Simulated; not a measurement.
## SiH2Rh: relaxing a made-up structure

This structure for SiH2Rh is made up. Its elements were placed in a known structure type with a cell scaled to their sizes. What cell does the guess relax to, and how far off was it?

Program: an electronic-structure code. Level of theory: DFT, PBE, plane-wave PAW, files of the set soft_1, scalar-relativistic, no spin, cell and ions relaxed at zero pressure; PAW set soft_1, in the first sound run; inputs show where later runs differ. Results are calculated unless marked as measured.

## Step 1: Set-up

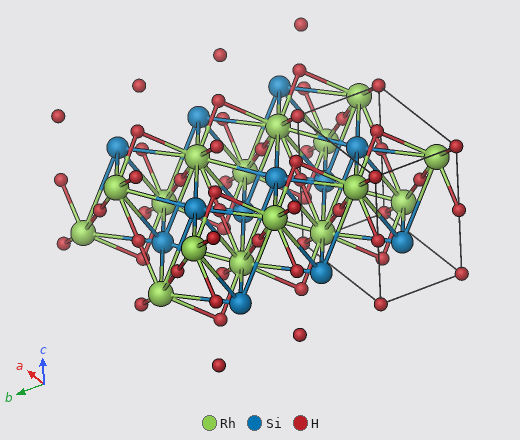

The cell as given, from a free direction (rhodium green, silicon blue, hydrogen red). 2×3×1 cells are drawn. Bonds to atoms that aren't drawn are left out. Some periodic images of atoms are drawn too.

Structure file:

```cif
data_structure
_symmetry_space_group_name_H-M 'P2/m'
_symmetry_Int_Tables_number 10
_cell_length_a 4.6200
_cell_length_b 2.8030
_cell_length_c 4.7070
_cell_angle_alpha 90.000
_cell_angle_beta 96.990
_cell_angle_gamma 90.000
_cell_volume 60.50
loop_
_atom_site_label
_atom_site_type_symbol
_atom_site_symmetry_multiplicity
_atom_site_Wyckoff_symbol
_atom_site_fract_x
_atom_site_fract_y
_atom_site_fract_z
_atom_site_occupancy
Rh1 Rh 2 m 0.73290 0.00000 0.21080 1
Si1 Si 2 n 0.22590 0.50000 0.25910 1
H1 H 1 g 0.50000 0.00000 0.50000 1
H2 H 1 e 0.50000 0.50000 0.00000 1
H3 H 1 c 0.00000 0.00000 0.50000 1
H4 H 1 a 0.00000 0.00000 0.00000 1
```

## Step 2: Relaxing cell and atoms

The guessed cell has no reason to be at equilibrium. It is relaxed with the atoms, within the space group of the guess.

Input file input.yaml:

```yaml
crystal:
  lattice:
    - [4.62, 0.0, 0.0]
    - [0.0, 2.803, 0.0]
    - [-0.572823588, 0.0, 4.672014784]
  atoms:
    - { symbol: Rh, position: [0.7329, 0.0, 0.2108] }
    - { symbol: Rh, position: [0.2671, 0.0, 0.7892] }
    - { symbol: Si, position: [0.2259, 0.5, 0.2591] }
    - { symbol: Si, position: [0.7741, 0.5, 0.7409] }
    - { symbol: H, position: [0.5, 0.0, 0.5] }
    - { symbol: H, position: [0.5, 0.5, 0.0] }
    - { symbol: H, position: [0.0, 0.0, 0.5] }
    - { symbol: H, position: [0.0, 0.0, 0.0] }
kpoints:
  mp_grid: { grid: [6, 9, 6] }
scf:
  occupations: { method: fermi_dirac, width: 0.05 }
hamiltonian:
  xc: pbe
  pseudopotentials: { kind: paw, paw: { folder: soft_1 } }
relax:
  f_tol: 0.015
  max_steps: 70
  cell: {}
output:
  forces: true
  stress: true
```

On the command line:

```sh
> dft run input.yaml --threads 4 --pin off --max-ram 10240MiB --backend cpu --events-out ev --progress --plain --runs-dir out
```

Numbers of over 12 decimals in the logs are rounded to 6 here.

The program printed:

```text
Engine: dft, x86_64-unknown-linux-gnu
Pseudopotentials: kind: paw
Pseudopotential: Rh, paw, valence charge 17, recommended cutoff 420 eV (normal), soft_1/Rh.paw
Pseudopotential: Si, paw, valence charge 4, recommended cutoff 420 eV (normal), soft_1/Si.paw
Pseudopotential: H, paw, valence charge 1, recommended cutoff 420 eV (normal), soft_1/H.paw
Functional definition: PBE
  parameter kappa = 0.804
  parameter beta = 0.066725
  exchange = pbe_x(kappa = kappa, mu = beta*pi^2/3)
  correlation = pbe_c(beta = beta)
Crystal: 8 atoms, lattice volume = 60.502 Å³
Basis set: ecut = 420 eV, 1169 PW (Γ), exchange–correlation on 64×40×64 points (8 copies of the dense FFT grid, shifted against one another)
Bands: 31, of which v1, the nominal top of the filled ones, is band 23 counted from 1 (22 counted from 0)
Symmetry: 4 space group operations
Space group: P2/m (ITA 10), of the structure as read, at distance tolerance 3.9e-5 Å
k-points: 100 of 324
Non-local potential: Rh, projectors of the file, l = 0: 3, l = 1: 2, l = 2: 2, l = 3: 1
Non-local potential: Si, projectors of the file, l = 0: 2, l = 1: 2, l = 2: 1
Non-local potential: H, projectors of the file, l = 0: 2, l = 1: 1
PAW form: soft (Blöchl's): semilocal exchange-correlation on the pseudo side does not see the compensation charge
PAW one-centre angular grid: Rh, 590 points (default); XC on 64 Gauss nodes
PAW one-centre angular grid: Si, 110 points (default); XC on 64 Gauss nodes
PAW one-centre angular grid: H, 110 points (default); XC on 64 Gauss nodes
Initial density: superposition of atomic densities (chi_scale 0.1, normalization cell, long waves kept (reshape's long-wave potential 0.00 eV rms))
Initial wavefunctions: pseudopotential atomic-orbital guess
Functional: x = pbe(κ = 0.804, μ = 0.219515), c = pbe(β = 0.066725)
SCF iter   1: F=—  HF=-14139.299068 eV  |F-HF|=—  |Δ(HF+E_count)|=         —  Δρ=1.18e-1  dr2=1.10e1  ethr=3.10e-3  ⟨swp⟩=6.0  Hψ=13440  notcnv=0  defer=2
preconditioner: auto → Kerker (q_TF=auto, 2.606 Å⁻¹)  [metal: Δε(μ)=0.011 eV  Ē_g=8.890 eV  σ=0.050 eV  W_gap=0.05  n_scr=10 (ndim 8)  ℏωp=26.1 eV  f_vac=0.000  D(μ)=2.96/eV (n_scr^D=30)]
SCF iter   2: F=—  HF=-14137.643898 eV  |F-HF|=—  |Δ(HF+E_count)|=    1.66e0  Δρ=5.51e-2  dr2=2.42e0  ethr=3.10e-3  ⟨swp⟩=2.4  Hψ=5979  notcnv=0  defer=163
SCF iter   3: F=—  HF=-14137.167234 eV  |F-HF|=—  |Δ(HF+E_count)|=   4.77e-1  Δρ=9.45e-3  dr2=4.06e-2  ethr=3.10e-3  ⟨swp⟩=2.0  Hψ=4839  notcnv=0  defer=163
SCF iter   4: F=—  HF=-14137.155845 eV  |F-HF|=—  |Δ(HF+E_count)|=   1.14e-2  Δρ=1.48e-3  dr2=1.16e-3  ethr=8.82e-5  ⟨swp⟩=2.9  Hψ=6513  notcnv=0  defer=164
SCF iter   5: F=—  HF=-14137.155653 eV  |F-HF|=—  |Δ(HF+E_count)|=   1.92e-4  Δρ=3.30e-4  dr2=3.50e-5  ethr=2.52e-6  ⟨swp⟩=2.3  Hψ=4642  notcnv=0  defer=164
SCF iter   6: F=—  HF=-14137.155671 eV  |F-HF|=—  |Δ(HF+E_count)|=   1.84e-5  Δρ=6.47e-5  dr2=1.85e-6  ethr=7.60e-8  ⟨swp⟩=2.5  Hψ=4761  notcnv=0  defer=164
SCF iter   7: F=-14137.155671 eV  HF=-14137.155671 eV  |F-HF|=3.06e-8  |Δ(HF+E_count)|=   7.92e-8  Δρ=1.21e-5  dr2=8.17e-8  ethr=2.17e-10  ⟨swp⟩=4.2  Hψ=9710  notcnv=0
SCF 1 converged in 7 iterations: F = -14137.155671 eV  dr2 = 8.17e-8
  greatest PAW one-centre occupation: 1.000 electrons in one spin orbital (limit 2), on the Rh atom at site 1 (counted from 0), in its partial waves of l = 0
relax step   1: F+E_penalty+E_count = -14137.15567108 eV  Δ(F+E_penalty+E_count) = +0.000e0 eV  max|allowed force component| = 6.131e-1 eV/Å  Δτ_max = 0.0000 Å  P = +32.193 GPa  Ω = 60.502 Å³  (7 SCF iters, dr2 threshold 1.00e-7 eV, accepted)
Crystal: 8 atoms, lattice volume = 68.388 Å³
Basis set: ecut = 420 eV, 1323 PW (Γ), exchange–correlation on 64×40×64 points (8 copies of the dense FFT grid, shifted against one another)
Initial density: handed on by an earlier stage of this run
Initial wavefunctions: those handed on with the density
iter 1 solved again at ethr=9.13e-4 eV; its pass at ethr=3.10e-3 eV (dr2=4.20e-1 eV) is discarded
SCF iter   1: F=—  HF=-14138.092158 eV  |F-HF|=—  |Δ(HF+E_count)|=         —  Δρ=1.99e-2  dr2=4.25e-1  ethr=9.13e-4  ⟨swp⟩=1.2  Hψ=15510  notcnv=0
preconditioner: auto → Kerker (q_TF=auto, 2.554 Å⁻¹)  [metal: Δε(μ)=0.008 eV  Ē_g=8.162 eV  σ=0.050 eV  W_gap=0.04  n_scr=18 (ndim 8)  ℏωp=24.6 eV  f_vac=0.000  D(μ)=3.28/eV (n_scr^D=34)]
SCF iter   2: F=—  HF=-14138.036435 eV  |F-HF|=—  |Δ(HF+E_count)|=   5.57e-2  Δρ=9.83e-3  dr2=1.02e-1  ethr=9.13e-4  ⟨swp⟩=1.9  Hψ=3339  notcnv=0
SCF iter   3: F=—  HF=-14138.017873 eV  |F-HF|=—  |Δ(HF+E_count)|=   1.86e-2  Δρ=1.69e-3  dr2=2.65e-3  ethr=2.23e-4  ⟨swp⟩=2.0  Hψ=3844  notcnv=0
SCF iter   4: F=—  HF=-14138.017488 eV  |F-HF|=—  |Δ(HF+E_count)|=   3.86e-4  Δρ=3.20e-4  dr2=5.66e-5  ethr=5.75e-6  ⟨swp⟩=2.2  Hψ=4940  notcnv=0  defer=1
SCF iter   5: F=—  HF=-14138.017548 eV  |F-HF|=—  |Δ(HF+E_count)|=   6.05e-5  Δρ=6.71e-5  dr2=4.14e-6  ethr=1.23e-7  ⟨swp⟩=2.3  Hψ=4359  notcnv=0  defer=1
SCF iter   6: F=-14138.017547 eV  HF=-14138.017547 eV  |F-HF|=7.79e-8  |Δ(HF+E_count)|=   5.69e-7  Δρ=1.79e-5  dr2=2.06e-7  ethr=1.74e-9  ⟨swp⟩=4.0  Hψ=9629  notcnv=0
SCF 2 converged in 6 iterations: F = -14138.017547 eV  dr2 = 2.06e-7
relax step   2: F+E_penalty+E_count = -14138.01754735 eV  Δ(F+E_penalty+E_count) = -8.619e-1 eV  max|allowed force component| = 2.725e-1 eV/Å  Δτ_max = 0.0053 Å  P = +5.721 GPa  Ω = 68.388 Å³  energy of the carried Pulay correction = -8.463e-3 eV  (6 SCF iters, dr2 threshold 8.00e-7 eV, accepted)
Crystal: 8 atoms, lattice volume = 70.464 Å³
Basis set: ecut = 420 eV, 1369 PW (Γ), exchange–correlation on 64×40×64 points (8 copies of the dense FFT grid, shifted against one another)
iter 1 solved again at ethr=5.97e-5 eV; its pass at ethr=3.10e-3 eV (dr2=2.74e-2 eV) is discarded
SCF iter   1: F=—  HF=-14138.088192 eV  |F-HF|=—  |Δ(HF+E_count)|=         —  Δρ=5.49e-3  dr2=3.31e-2  ethr=5.97e-5  ⟨swp⟩=1.6  Hψ=15653  notcnv=0
preconditioner: auto → Kerker (q_TF=auto, 2.541 Å⁻¹)  [metal: Δε(μ)=0.002 eV  Ē_g=7.894 eV  σ=0.050 eV  W_gap=0.01  n_scr=20 (ndim 8)  ℏωp=24.2 eV  f_vac=0.000  D(μ)=3.17/eV (n_scr^D=30)]
SCF iter   2: F=—  HF=-14138.084034 eV  |F-HF|=—  |Δ(HF+E_count)|=   4.16e-3  Δρ=2.66e-3  dr2=8.03e-3  ethr=5.97e-5  ⟨swp⟩=1.0  Hψ=3100  notcnv=0
SCF iter   3: F=—  HF=-14138.082608 eV  |F-HF|=—  |Δ(HF+E_count)|=   1.43e-3  Δρ=4.91e-4  dr2=2.80e-4  ethr=1.75e-5  ⟨swp⟩=1.0  Hψ=3101  notcnv=0
SCF iter   4: F=—  HF=-14138.082627 eV  |F-HF|=—  |Δ(HF+E_count)|=   1.83e-5  Δρ=9.87e-5  dr2=7.29e-6  ethr=6.09e-7  ⟨swp⟩=2.4  Hψ=4415  notcnv=0
[...]
relax step  18: F+E_penalty+E_count = -14140.05515171 eV  Δ(F+E_penalty+E_count) = -2.260e-1 eV  max|allowed force component| = 1.288e-1 eV/Å  Δτ_max = 0.0335 Å  P = +2.583 GPa  Ω = 69.454 Å³  energy of the carried Pulay correction = -1.276e-3 eV  (6 SCF iters, dr2 threshold 8.00e-7 eV, accepted)
relax step  19: F+E_penalty+E_count = -14140.21594024 eV  Δ(F+E_penalty+E_count) = -1.608e-1 eV  max|allowed force component| = 1.632e-1 eV/Å  Δτ_max = 0.0850 Å  P = +2.309 GPa  Ω = 69.614 Å³  energy of the carried Pulay correction = -1.291e-3 eV  (6 SCF iters, dr2 threshold 8.00e-7 eV, accepted)
relax step  20: F+E_penalty+E_count = -14140.28359298 eV  Δ(F+E_penalty+E_count) = -6.765e-2 eV  max|allowed force component| = 5.809e-2 eV/Å  Δτ_max = 0.0258 Å  P = +0.825 GPa  Ω = 70.223 Å³  energy of the carried Pulay correction = -1.827e-3 eV  (6 SCF iters, dr2 threshold 8.00e-7 eV, accepted)
relax step  21: F+E_penalty+E_count = -14140.28607940 eV  Δ(F+E_penalty+E_count) = -2.486e-3 eV  max|allowed force component| = 1.126e-2 eV/Å  Δτ_max = 0.0108 Å  P = -0.032 GPa  Ω = 70.558 Å³  energy of the carried Pulay correction = -2.176e-3 eV  (6 SCF iters, dr2 threshold 8.00e-7 eV, accepted)
relax step  22: F+E_penalty+E_count = -14140.28613227 eV  Δ(F+E_penalty+E_count) = -5.287e-5 eV  max|allowed force component| = 1.678e-3 eV/Å  Δτ_max = 0.0014 Å  P = -0.005 GPa  Ω = 70.552 Å³  energy of the carried Pulay correction = -2.166e-3 eV  (6 SCF iters, dr2 threshold 3.01e-8 eV, accepted)
relax step  23: F+E_penalty+E_count = -14140.29525517 eV  Δ(F+E_penalty+E_count) = -9.123e-3 eV  max|allowed force component| = 7.840e-3 eV/Å  Δτ_max = 0.0000 Å  P = +0.102 GPa  Ω = 70.552 Å³  stress off target by 4.14e-1 GPa  SCF on the basis re-selected at this cell (its energy is not comparable with the rows above)  (7 SCF iters)
relax step  24: F+E_penalty+E_count = -14140.29548716 eV  Δ(F+E_penalty+E_count) = -2.320e-4 eV  max|allowed force component| = 3.733e-3 eV/Å  Δτ_max = 0.0013 Å  P = +0.037 GPa  Ω = 70.585 Å³  energy of the carried Pulay correction = -3.214e-5 eV  (6 SCF iters, dr2 threshold 4.29e-7 eV, accepted)
relax step  25: F+E_penalty+E_count = -14140.29547693 eV  Δ(F+E_penalty+E_count) = +1.024e-5 eV  max|allowed force component| = 4.009e-3 eV/Å  Δτ_max = 0.0013 Å  P = -0.000 GPa  Ω = 70.601 Å³  energy of the carried Pulay correction = -4.585e-5 eV  (6 SCF iters, dr2 threshold 1.37e-8 eV, accepted)
iter 1 solved again at ethr=4.72e-7 eV; its pass at ethr=3.10e-3 eV (dr2=2.17e-4 eV) is discarded
SCF iter   1: F=—  HF=-14140.294781 eV  |F-HF|=—  |Δ(HF+E_count)|=         —  Δρ=4.62e-4  dr2=3.11e-6  ethr=4.72e-7  ⟨swp⟩=3.0  Hψ=21520  notcnv=0
preconditioner: auto → Kerker (q_TF=auto, 2.540 Å⁻¹)  [metal: Δε(μ)=0.009 eV  Ē_g=8.466 eV  σ=0.050 eV  W_gap=0.05  n_scr=18 (ndim 8)  ℏωp=24.2 eV  f_vac=0.000  D(μ)=1.97/eV (n_scr^D=10)]
SCF iter   2: F=—  HF=-14140.295345 eV  |F-HF|=—  |Δ(HF+E_count)|=   5.64e-4  Δρ=2.34e-4  dr2=7.97e-7  ethr=6.76e-9  ⟨swp⟩=1.9  Hψ=3661  notcnv=0
SCF iter   3: F=—  HF=-14140.295524 eV  |F-HF|=—  |Δ(HF+E_count)|=   1.79e-4  Δρ=1.82e-6  dr2=7.47e-10  ethr=1.73e-9  ⟨swp⟩=1.1  Hψ=3105  notcnv=0
iter 4 did not close the SCF: its close was put off for the readings that it lacked (scf_convergence_deferred on its scf_iter line)
SCF iter   4: F=-14140.295524 eV  HF=-14140.295524 eV  |F-HF|=3.64e-12  |Δ(HF+E_count)|=   4.62e-9  Δρ=2.89e-7  dr2=4.33e-11  ethr=1.62e-12  ⟨swp⟩=2.2  Hψ=5273  notcnv=0
iter 5 did not close the SCF: its close was put off for the readings that it lacked (scf_convergence_deferred on its scf_iter line)
SCF iter   5: F=-14140.295524 eV  HF=-14140.295524 eV  |F-HF|=1.82e-12  |Δ(HF+E_count)|=  1.64e-11  Δρ=9.19e-8  dr2=1.04e-11  ethr=1.00e-12  ⟨swp⟩=1.0  Hψ=3100  notcnv=0
iter 6 did not close the SCF: its close was put off for the readings that it lacked (scf_convergence_deferred on its scf_iter line)
SCF iter   6: F=-14140.295524 eV  HF=-14140.295524 eV  |F-HF|=7.28e-12  |Δ(HF+E_count)|=  1.82e-12  Δρ=2.92e-8  dr2=9.42e-13  ethr=1.00e-12  ⟨swp⟩=1.0  Hψ=3100  notcnv=0
iter 7 did not close the SCF: its close was put off for the readings that it lacked (scf_convergence_deferred on its scf_iter line)
SCF iter   7: F=-14140.295524 eV  HF=-14140.295524 eV  |F-HF|=5.46e-12  |Δ(HF+E_count)|=  5.46e-12  Δρ=9.66e-9  dr2=7.78e-14  ethr=1.00e-12  ⟨swp⟩=1.0  Hψ=3100  notcnv=0
SCF iter   8: F=-14140.295524 eV  HF=-14140.295524 eV  |F-HF|=5.46e-12  |Δ(HF+E_count)|=  1.82e-12  Δρ=2.75e-9  dr2=7.50e-15  ethr=1.00e-12  ⟨swp⟩=1.2  Hψ=6635  notcnv=0
SCF 26 converged in 8 iterations: F = -14140.295524 eV  dr2 = 7.50e-15
relax step  26: F+E_penalty+E_count = -14140.29552421 eV  Δ(F+E_penalty+E_count) = -4.728e-5 eV  max|allowed force component| = 4.004e-3 eV/Å  Δτ_max = 0.0000 Å  P = -0.001 GPa  Ω = 70.601 Å³  stress off target by 1.84e-2 GPa  SCF on the basis re-selected at this cell (its energy is not comparable with the rows above)  (8 SCF iters)
basis re-selected at this cell: Δ(F+E_penalty+E_count) = -4.728e-5 eV, ΔP = -0.000 GPa vs the last step (what re-selecting the basis moved, of the pressure what is left beyond the Pulay correction that the steps carried, after the strain that the cell walked since its last selection, with what the two solves' SCF thresholds leave and, on support functions, any second-order correction that the steps lacked; it is no m [...]
SCF converged after 8 iterations
Free energy (F): -14140.295524 eV
Harris-Foulkes:  -14140.295524 eV  (|F-HF|=5.46e-12)
Internal energy: -14140.279527 eV  (E = F + TS)
E sigma→0 (E₀):  -14140.287525 eV
Entropy (-TS):   -0.015998 eV (-2.000 meV/atom)
Fermi energy:    13.323059 eV
--- Per-component energies (eV) ---
  E_band       = -392.790373
  E_kinetic    = 1213.964941
  E_local      = -4829.908621  (includes V_loc(G=0)·N_el)
  E_nonlocal   = 642.290574
  E_hartree    = 1908.298083
  E_xc         = -554.774415
  E_vxc        = -651.941007  (∫ρ·V_xc dr)
  E_paw        = -8231.702972  (= ΣΔE_a)
  E_vpaw       = -583.789279  (= ΣTr[D̂ρ^β])
  E_aug_tail   = -0.003148  (compensation charges beyond the density's cutoff)
  E_ewald      = -4288.443968
  E_smearing   = -0.015998  (= −TS)
  E_closure    = -0.000000  (closes the sum)
  Σ components = -14140.295524   (vs F -14140.295524, Δ=0.00e0)
--- Forces (eV/Å), atoms counted from 1 ---
  atom   1  Rh     0.00150709    -0.00000000    -0.00118593
  atom   2  Rh    -0.00150709     0.00000000     0.00118593
  atom   3  Si    -0.00400394     0.00000000     0.00112386
  atom   4  Si     0.00400394    -0.00000000    -0.00112386
  atom   5  H      0.00000000     0.00000000    -0.00000000
  atom   6  H     -0.00000000     0.00000000    -0.00000000
  atom   7  H      0.00000000     0.00000000     0.00000000
  atom   8  H      0.00000000     0.00000000     0.00000000
  max |Σ_I F_I| component: 8.67e-19 eV/Å
--- Stress (GPa, compression-positive) ---
        0.003923      -0.000000      -0.014536
       -0.000000      -0.010129      -0.000000
       -0.014536      -0.000000       0.003807
  P = ⅓ Tr σ = -0.0008 GPa (-0.008 kbar)
--- Relaxed structure (23 steps of the walk, 22 accepted, 3 SCFs on fresh bases) ---
  F+E_penalty+E_count = -14140.29552421 eV   max|allowed force component| = 4.004e-3 eV/Å   (the final SCF, on the basis selected at the relaxed cell)
  cell:  # Å, volume = 70.6014 Å³
    - [3.773639, 5.8205867798378845e-18, -0.693329]
    - [3.531407953221998e-18, 2.771192, 7.062815906443961e-18]
    - [-1.169020, 1.1050555318273318e-17, 6.966071]
  atoms:
    - { symbol: Rh, position: [0.806027, 0, 0.197739] }
    - { symbol: Rh, position: [0.193973, 0, 0.802261] }
    - { symbol: Si, position: [0.372231, 0.500000, 0.313008] }
    - { symbol: Si, position: [0.627769, 0.500000, 0.686992] }
    - { symbol: H, position: [0.5, 0, 0.500000] }
    - { symbol: H, position: [0.500000, 0.500000, -6.938893903907228e-18] }
    - { symbol: H, position: [2.7755575615628914e-17, 0, 0.500000] }
    - { symbol: H, position: [-3.1495708315923676e-19, 0, 3.6985054463363046e-19] }
```

Elapsed: 75 s, on 4 threads of AMD EPYC 7R13 (Zen 3), shared host; peak memory 0.62 GiB.

Relaxation path (22 of 26):

```csv
step,energy less that of the first step (eV),largest force component (eV/Å),pressure (GPa),volume (Å³)
1,0.0000,0.6131,32.19,60.50
2,-0.8619,0.2725,5.72,68.39
3,-0.9270,0.1229,1.16,70.46
5,-1.3009,0.3234,-2.63,72.16
6,-1.5303,0.1100,1.19,70.20
7,-1.5923,0.1234,1.56,69.92
8,-1.6872,0.2179,-2.41,70.43
9,-1.8970,0.6993,-2.91,69.37
11,-2.1383,0.4769,-1.03,68.31
12,-2.1370,0.5269,3.35,67.33
13,-2.2318,0.0638,-0.93,68.30
14,-2.2379,0.0207,-0.53,68.21
15,-2.2388,0.0195,0.06,67.95
16,-2.2388,0.0026,0.01,67.98
18,-2.8995,0.1288,2.58,69.45
19,-3.0603,0.1632,2.31,69.61
20,-3.1279,0.0581,0.82,70.22
21,-3.1304,0.0113,-0.03,70.56
22,-3.1305,0.0017,-0.01,70.55
24,-3.1398,0.0037,0.04,70.59
25,-3.1398,0.0040,0.00,70.60
26*,-3.1399,0.0040,0.00,70.60
```

Relaxation steps marked * repeat the geometry before them on a plane-wave basis chosen anew for their cell, so energy and pressure can jump there. Other such steps can lie between the rows shown. Relaxation step 12 was tried and not accepted.

Forces are held to the 4 operations that the run works with; a distortion that breaks them can't arise in this run.

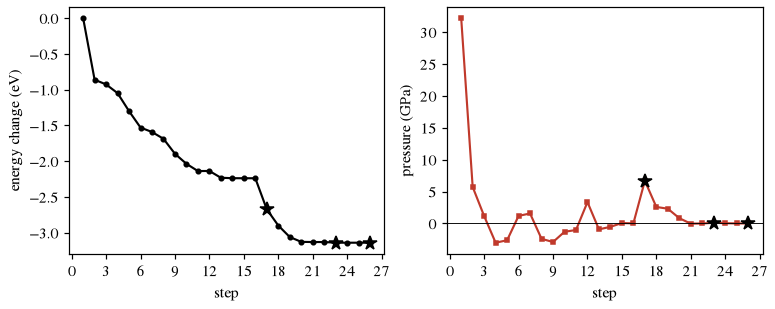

Energy and pressure along the relaxation. Stars mark steps on a basis chosen anew.

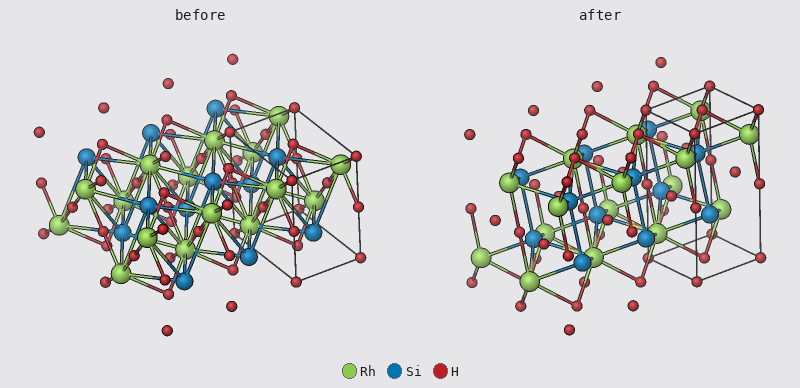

The structure before and after the relaxation, drawn at the same scale. Bonds to atoms that aren't drawn are left out.

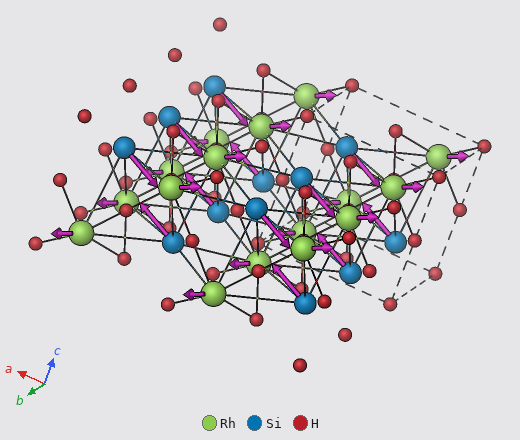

Displacements in the relaxation, exaggerated, measured against the changing cell; the longest in the cell stands for 0.56 Å. Bonds to atoms that aren't drawn are left out. 2×3×1 cells are drawn. Some periodic images of atoms are drawn too.

```csv
cell as run,before,after,change
a (Å),4.620,3.837,-17.0 %
b (Å),2.803,2.771,-1.1 %
c (Å),4.707,7.063,+50.1 %
β (°),96.99,109.94,+13.3 %
volume (Å³/atom),7.56,8.83,+16.7 %
```

The atoms that moved most (Å, as changes of fractional coordinates times the final cell):

```csv
atom,dx,dy,dz,length
Si3,0.489,0.000,0.274,0.561
Si4,-0.489,0.000,-0.274,0.561
Rh2,-0.291,0.000,0.142,0.324
Rh1,0.291,0.000,-0.142,0.324
```

Final coordinates:

```cif
data_structure
_symmetry_space_group_name_H-M 'P 1'
_symmetry_Int_Tables_number 1
_cell_length_a 3.8368
_cell_length_b 2.7712
_cell_length_c 7.0635
_cell_angle_alpha 90.000
_cell_angle_beta 109.937
_cell_angle_gamma 90.000
_cell_volume 70.60
loop_
_atom_site_label
_atom_site_type_symbol
_atom_site_fract_x
_atom_site_fract_y
_atom_site_fract_z
_atom_site_occupancy
Rh1 Rh 0.80603 0.00000 0.19774 1
Rh2 Rh 0.19397 0.00000 0.80226 1
Si3 Si 0.37223 0.50000 0.31301 1
Si4 Si 0.62777 0.50000 0.68699 1
H5 H 0.50000 0.00000 0.50000 1
H6 H 0.50000 0.50000 0.00000 1
H7 H 0.00000 0.00000 0.50000 1
H8 H 0.00000 0.00000 0.00000 1
```

This step gave:

| Quantity | Value |
| --- | --- |
| free energy | -14140.2955 eV |
| energy at zero smearing | -14140.2875 eV |
| smearing term TS | 0.01600 eV |
| Fermi energy | 13.32 eV |
| electrons | 46 |
| symmetry operations | 4 |
| pressure | -8.00e-4 GPa |

Shortest distances by pair of elements, guess and relaxed (not always the same contact):

```csv
pair,guess (Å),relaxed (Å)
H–Rh,1.675,1.793
H–Si,1.862,1.861
H–H,2.310,1.918
Rh–Si,2.645,2.469
Si–Si,2.803,2.485
```

The relaxation ends with a largest force component of 0.0040 eV/Å and a pressure of 0.00 GPa.

(Continued in part 2 of 2.)

[Logs are printed without paths, hosts, clocks, repeated set-up lines and the standing remarks that a program may print on its own settings, such as how far it seeks lower states.]

[Hosts, paths, dates, database ids (printed as entryN), source tags and the programs' standing remarks are cut or masked in the printed files.]
